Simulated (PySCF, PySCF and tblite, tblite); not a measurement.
**C6H8O3: a path driven as rotation about a bond, and NMR exchange**

How fast is rotation about a bond in C6H8O3 (`C=C/C(O)=C\C(=O)OC`), and when do the exchanging lines merge?

Computed with tblite 0.8.0 (tight binding) and PySCF 2.14.0 (DFT, with response routines of our own); each step states its level. Atoms count from 0 throughout.

### 1 The molecule as given

17 atoms, charge 0, multiplicity 1; geometry from: force field or distance geometry start.

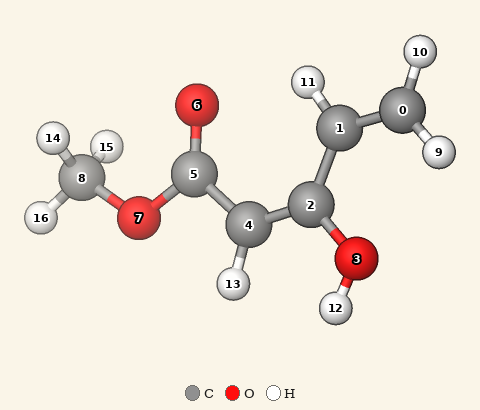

The starting geometry (carbon grey, oxygen red, hydrogen white), atoms numbered.

### 2 GFN2-xTB relaxation, start minimum

What the job is given:

```
{"job": {"xc": "GFN2-xTB", "basis": "xTB", "kind": "relax"}, "charge": 0, "multiplicity": 1}
C     -3.268600     0.825400     0.248700
C     -1.957000     0.639500     0.172400
C     -1.297200    -0.629200    -0.128900
O     -2.205200    -1.649400    -0.375700
C      0.014600    -0.851800    -0.199700
C      1.100400     0.129500     0.009800
O      0.988500     1.310800     0.294700
O      2.287000    -0.526200    -0.161400
C      3.441400     0.286300     0.015400
H     -3.991200     0.026600     0.071900
H     -3.682400     1.804500     0.490300
H     -1.324800     1.494200     0.382100
H     -1.724200    -2.470600    -0.561400
H      0.376700    -1.845600    -0.455500
H      3.442200     1.113400    -0.714000
H      3.470200     0.683100     1.047700
H      4.322400    -0.328400    -0.146300
```

On the command line:

```console
> OMP_NUM_THREADS=1 python ens_run.py task.json out
```

This one command runs the whole study; its stages follow in the order run.

Standard output:

```text
step      E/eV     max force
  0    -791.30091    2.070
  1    -791.35834    1.213
  2    -791.38319    0.399
  3    -791.39018    0.385
  4    -791.39594    0.236
  5    -791.40277    0.195
  6    -791.40680    0.183
  7    -791.40881    0.128
  8    -791.41011    0.113
  9    -791.41140    0.096
 10    -791.41268    0.099
 11    -791.41349    0.076
 12    -791.41424    0.091
 13    -791.41488    0.079
 14    -791.41536    0.054
 15    -791.41563    0.034
 16    -791.41581    0.030
 17    -791.41597    0.036
 18    -791.41616    0.031
 19    -791.41636    0.035
 20    -791.41654    0.031
 21    -791.41669    0.036
 22    -791.41686    0.031
 23    -791.41706    0.036
 24    -791.41730    0.036
 25    -791.41756    0.049
 26    -791.41782    0.052
 27    -791.41808    0.052
 28    -791.41831    0.046
 29    -791.41849    0.035
 30    -791.41862    0.035
 31    -791.41872    0.029
 32    -791.41879    0.023
 33    -791.41884    0.018
 34    -791.41887    0.012
 35    -791.41891    0.015
 36    -791.41894    0.016
 37    -791.41898    0.013
 38    -791.41900    0.010
 39    -791.41902    0.009
 40    -791.41903    0.010
 41    -791.41904    0.008
 42    -791.41904    0.007
 43    -791.41905    0.005
 44    -791.41905    0.006
 45    -791.41906    0.006
 46    -791.41906    0.007
 47    -791.41907    0.006
 48    -791.41907    0.003
 49    -791.41907    0.002
```

Gain 0.118 eV; displacement 0.06 Å root mean square.

### 3 Relaxed scan, rotation

What the job is given:

```
{"job": {"xc": "GFN2-xTB", "basis": "xTB", "coordinate": [["t", [0, 1, 2, 3], 0.25], ["t", [0, 1, 2, 4], 0.25], ["t", [11, 1, 2, 3], 0.25], ["t", [11, 1, 2, 4], 0.25]], "kind": "drive"}, "charge": 0, "multiplicity": 1}
C     -3.220760     0.844895     0.252082
C     -1.909004     0.642499     0.181899
C     -1.323947    -0.650019    -0.137854
O     -2.212810    -1.640595    -0.362298
C      0.007993    -0.880808    -0.213625
C      1.069760     0.088831     0.003664
O      0.966577     1.260696     0.286535
O      2.272058    -0.510176    -0.157710
C      3.403395     0.323027     0.026286
H     -3.922648     0.047795     0.072225
H     -3.627219     1.812092     0.490884
H     -1.196319     1.432254     0.359915
H     -1.753607    -2.465508    -0.567674
H      0.365974    -1.872845    -0.457402
H      3.385079     1.152065    -0.684794
H      3.413647     0.732745     1.038885
H      4.274834    -0.304918    -0.140930
```

Standard output:

```text
point  coordinate     E/eV
  0    -75.200     -791.40485
  1    -60.400     -791.37272
  2    -45.400     -791.32605
  3    -30.300     -791.28060
  4    -15.200     -791.24574
  5     -0.100     -791.22300
  6     15.100     -791.22462
  7     30.200     -791.24135
  8     45.100     -791.26139
  9     60.000     -791.26878
 10     75.100     -791.27488
 11     90.100     -791.27962
```

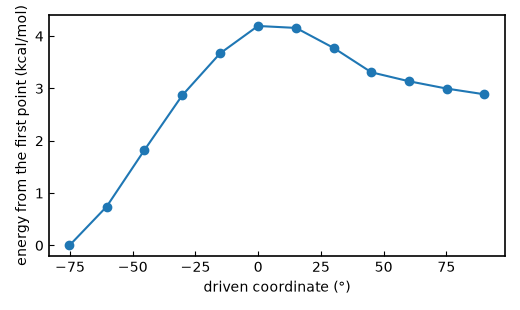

Energy along the scan.

### 4 Nudged elastic band, leg 1

Changed since step 3:

```diff
@@ -1,2 +1,2 @@
-{"job": {"xc": "GFN2-xTB", "basis": "xTB", "coordinate": [["t", [0, 1, 2, 3], 0.25], ["t", [0, 1, 2, 4], 0.25], ["t", [11, 1, 2, 3], 0.25], ["t", [11, 1, 2, 4], 0.25]], "kind": "drive"}, "charge": 0, "multiplicity": 1}
+{"job": {"xc": "GFN2-xTB", "basis": "xTB", "kind": "neb"}, "charge": 0, "multiplicity": 1}
 C     -3.220760     0.844895     0.252082
```

Standard output:

```text
image   E - E0 / eV
  0       0.0000
  1       0.0519
  2       0.1370
  3       0.1981
  4       0.1691
  5       0.1525
  6       0.1381
```

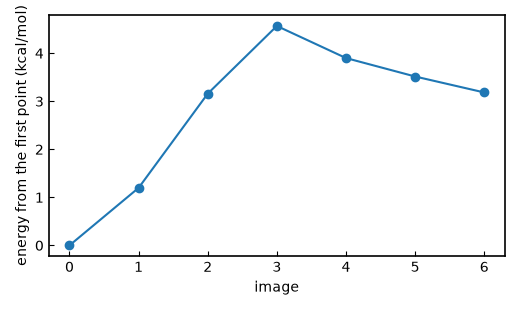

Energy along the band.

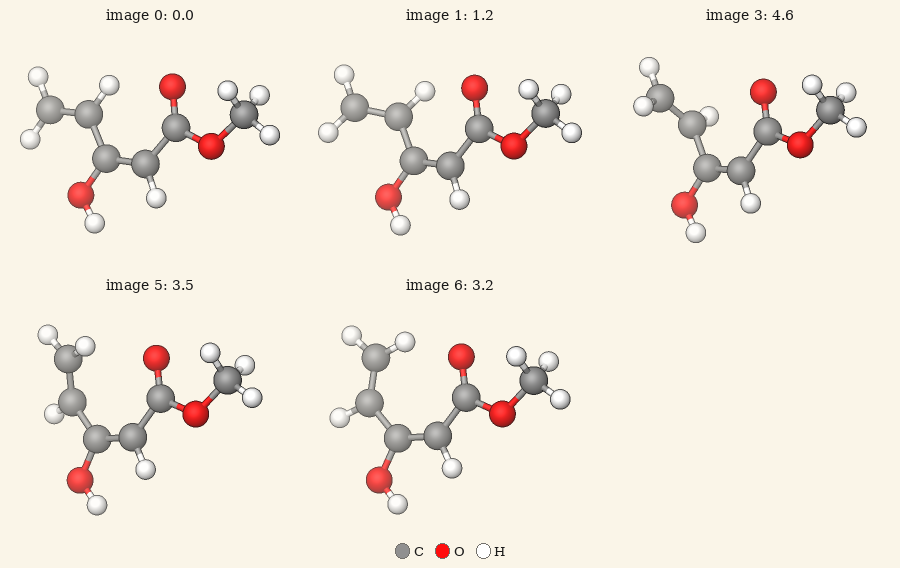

Images along the band, with energies in kcal/mol.

### 5 Saddle search, leg 1

What the job is given:

```
{"job": {"xc": "GFN2-xTB", "basis": "xTB", "kind": "saddle"}, "charge": 0, "multiplicity": 1}
C     -2.498171     0.998551     0.751303
C     -2.010083     0.558402    -0.392242
C     -1.385641    -0.771237    -0.551939
O     -2.253900    -1.725196    -0.938687
C     -0.080151    -1.014701    -0.348943
C      0.884197     0.020071     0.000081
O      0.660970     1.195056     0.170527
O      2.125366    -0.510184     0.084290
C      3.175363     0.406629     0.342571
H     -2.436627     0.418575     1.656847
H     -2.964448     1.964769     0.828780
H     -2.074049     1.147761    -1.296626
H     -1.803698    -2.574862    -1.048991
H      0.327670    -2.008012    -0.471726
H      3.154144     1.218670    -0.387474
H      3.078046     0.833911     1.342857
H      4.101012    -0.158202     0.259372
```

Standard output:

```text
step      E/eV     max force
  0    -791.22098   0.0266
  1    -791.22271   0.0856
  2    -791.22223   0.0161
  3    -791.22286   0.0253
  4    -791.22326   0.0429
  5    -791.22365   0.0489
  6    -791.22395   0.0431
  7    -791.22403   0.0045
  8    -791.22410   0.0394
  9    -791.22408   0.0088
 10    -791.22409   0.0272
 11    -791.22412   0.0055
 12    -791.22415   0.0135
 13    -791.22417   0.0072
 14    -791.22417   0.0036
lowest wavenumbers (cm-1): -91.9 51.1 63.5 112.3 118.0 221.3
```

Point group C1; 1 imaginary mode, 92i cm⁻¹, carried by C0, H9, H11, C1. Steps downhill from it reached both ends.

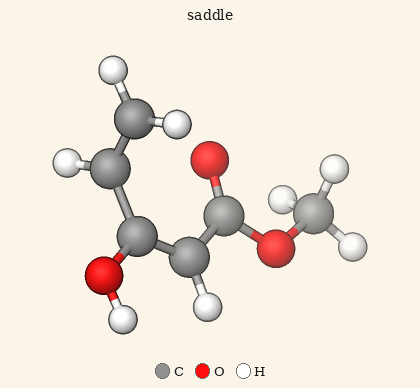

The saddle point.

### 6 Shieldings, start: PBE0/pcSseg-1 in cyclohexane

What the job is given:

```
{"job": {"kind": "nmr", "xc": "PBE0", "basis": "pcSseg-1", "solvent": "cyclohexane", "pop": false}, "charge": 0, "multiplicity": 1}
C     -3.220760     0.844895     0.252082
C     -1.909004     0.642499     0.181899
C     -1.323947    -0.650019    -0.137854
O     -2.212810    -1.640595    -0.362298
C      0.007993    -0.880808    -0.213625
C      1.069760     0.088831     0.003664
O      0.966577     1.260696     0.286535
O      2.272058    -0.510176    -0.157710
C      3.403395     0.323027     0.026286
H     -3.922648     0.047795     0.072225
H     -3.627219     1.812092     0.490884
H     -1.196319     1.432254     0.359915
H     -1.753607    -2.465508    -0.567674
H      0.365974    -1.872845    -0.457402
H      3.385079     1.152065    -0.684794
H      3.413647     0.732745     1.038885
H      4.274834    -0.304918    -0.140930
```

Standard output:

```text
coarse grid: 14736 points
cycle   1  E = -458.2729751285  dE =  1.551e+00  |g| = 1.002e+00  |ddm| = 3.822e+00
cycle   2  E = -457.9568276495  dE =  3.161e-01  |g| = 1.654e+00  |ddm| = 2.096e+00
cycle   3  E = -458.4421373585  dE = -4.853e-01  |g| = 2.746e-01  |ddm| = 1.511e+00
cycle   4  E = -458.4559340064  dE = -1.380e-02  |g| = 8.848e-02  |ddm| = 2.408e-01
cycle   5  E = -458.4571779707  dE = -1.244e-03  |g| = 2.622e-02  |ddm| = 6.473e-02
cycle   6  E = -458.4573245086  dE = -1.465e-04  |g| = 5.655e-03  |ddm| = 2.392e-02
cycle   7  E = -458.4573300266  dE = -5.518e-06  |g| = 2.511e-03  |ddm| = 5.471e-03
final grid: 143848 points
cycle   8  E = -458.5413323804  dE = -2.308e-05  |g| = 1.467e-02  |ddm| = 3.918e-02
cycle   9  E = -458.5412679271  dE =  6.445e-05  |g| = 2.357e-02  |ddm| = 2.590e-02
cycle  10  E = -458.5413722922  dE = -1.044e-04  |g| = 2.162e-03  |ddm| = 1.702e-02
cycle  11  E = -458.5413732755  dE = -9.833e-07  |g| = 4.512e-04  |ddm| = 1.682e-03
cycle  12  E = -458.5413733100  dE = -3.448e-08  |g| = 1.705e-04  |ddm| = 4.275e-04
cycle  13  E = -458.5413733151  dE = -5.086e-09  |g| = 5.926e-05  |ddm| = 1.566e-04
cycle  14  E = -458.5413733159  dE = -7.810e-10  |g| = 1.378e-05  |ddm| = 5.901e-05
converged SCF energy = -458.5413733159

GIAO shielding tensors (ppm)
atom      isotropic    diamagn.    paramagn.     s11        s22        s33       span
  0 C       54.252     251.421    -197.170    -62.976     48.308    177.423    240.399
  1 C       51.384     254.883    -203.499    -67.734     56.397    165.488    233.222
  2 C       14.474     256.068    -241.595    -92.346     20.672    115.094    207.440
  3 O      198.254     389.803    -191.549    122.727    233.958    238.077    115.349
  4 C       88.835     259.362    -170.528     19.834    115.077    131.593    111.759
  5 C       12.601     252.626    -240.025    -80.654     44.829     73.628    154.282
  6 O      -58.756     406.416    -465.172   -314.017   -186.993    324.741    638.758
  7 O      142.568     401.593    -259.025    -32.367    209.738    250.334    282.701
  8 C      133.672     242.396    -108.724    104.175    119.244    177.597     73.422
  9 H       25.163      29.512      -4.349     21.924     23.676     29.889      7.965
 10 H       25.558      28.354      -2.796     23.064     24.836     28.772      5.708
 11 H       23.254      32.839      -9.585     18.525     21.267     29.971     11.446
 12 H       26.507      33.061      -6.554     19.996     25.029     34.497     14.500
 13 H       26.579      34.759      -8.180     22.718     25.484     31.534      8.816
 14 H       27.741      28.164      -0.423     24.019     25.663     33.541      9.523
 15 H       27.751      28.162      -0.410     24.023     25.663     33.568      9.545
 16 H       27.938      26.865       1.073     24.183     26.367     33.263      9.080
```

Run time: 14 s. Hardware: 1 thread of AMD EPYC 9R45, shared host; peak memory 0.96 GiB.

In short: HOMO -6.94 eV, LUMO -1.65 eV; dipole 2.32 D.

[end of part 1 of 2]
